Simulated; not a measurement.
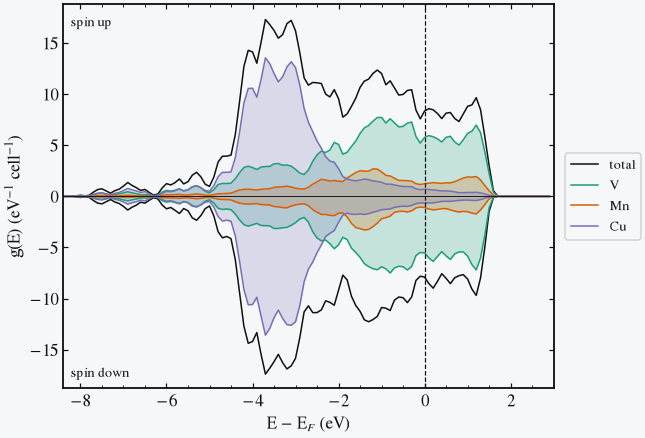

Density of states. Energies are counted from the Fermi level. The partial curves are projected on Löwdin-orthogonalised atomic shells. Spin-down states are drawn negative.

The input:

```
crystal:
  lattice:
    - [-3.000264, 4.051498, -4.054648]
    - [3.024988, 3.990995, 3.969422]
    - [3.146046, -3.966271, -4.115204]
  atoms:
    - { symbol: V, position: [0.2503867067, 0.9958745841, 0.7498403841] }
    - { symbol: V, position: [0.9682867769, 0.2298871594, 0.7414206265] }
    - { symbol: V, position: [0.5001725033, 0.9827928732, 0.4874324948] }
    - { symbol: V, position: [0.7590837101, 0.4957676919, 0.754889555] }
    - { symbol: V, position: [0.5115370673, 0.7796070167, 0.7515908904] }
    - { symbol: V, position: [0.5044030004, 0.2454641274, 0.2431535372] }
    - { symbol: V, position: [0.7487311698, 0.7202992883, 0.4785419539] }
    - { symbol: V, position: [0.2511161705, 0.5012898202, 0.2519397211] }
    - { symbol: V, position: [0.4897682494, 0.4851379385, 0.9970325437] }
    - { symbol: Mn, position: [0.9977346524, 0.519462419, 0.5059139321], spin: -4.0 }
    - { symbol: Mn, position: [0.7342159359, 0.2609554846, 0.0255125239], spin: 4.0 }
    - { symbol: Cu, position: [0.2511849134, 0.2587777736, 0.5042088924] }
    - { symbol: Cu, position: [0.7600485474, 0.9960264295, 0.2387084679] }
    - { symbol: Cu, position: [0.9991832233, 0.0024728498, 0.9990704237] }
    - { symbol: Cu, position: [0.0071432864, 0.7577856872, 0.2494746506] }
    - { symbol: Cu, position: [0.2380726827, 0.7425800025, 0.9893605134] }
basis:
  ecutwfc: 420
kpoints:
  mp_grid: { grid: [3, 4, 4] }
hamiltonian:
  xc: pbe
scf:
  occupations: { method: gaussian, width: 0.1 }
  lower_state_search: "off"
  n_extra_bands: 12
output:
  forces: true
  stress: true
  eigenvalues: true
  populations: true
  dos:
    method: { smearing: { sigma: 0.1, scheme: gaussian } }
    projected: true
    de: 0.02
magnetization:
  spin_polarized: true
```

Run as:
```bash
dft run input.yaml --threads 4 --pin off --max-ram 9216MiB --backend cpu --events-out ev --progress --plain --runs-dir out
```

Question: Metal or insulator, and how many states lie at the Fermi level?

Answer: It is a metal. The density of states at the Fermi level is about 17 per eV and cell (mean within 0.25 eV), or 1 per atom.

Question: Is the cell magnetic? Give the net moment.

Answer: The two spin channels differ: the cell has a net moment of 0.3 μB, with spin down in the majority. Local moments are larger (2.3 μB in all) and partly cancel.

Question: How spin-polarised are the states at the Fermi level?

Answer: At the Fermi level spin up gives about 8.3 and spin down about 8.3 states per eV, a polarisation (up − down)/(up + down) of about 0.0.

The structure was built from a prototype or by substitution, so it need not be a known phase. The atoms aren't at rest in this cell (largest force 0.7 eV/Å), so the relaxed material can differ. Some starting moments didn't survive the run. The k mesh is coarse for this system.

Cost: the PBE single point behind this (16 atoms in its input) took 3 min of wall time on 4 threads of Intel Xeon Platinum 8488C (Sapphire Rapids), with a peak memory of 1.6 GiB. The host was shared, so the time is rough. The program was a development build.
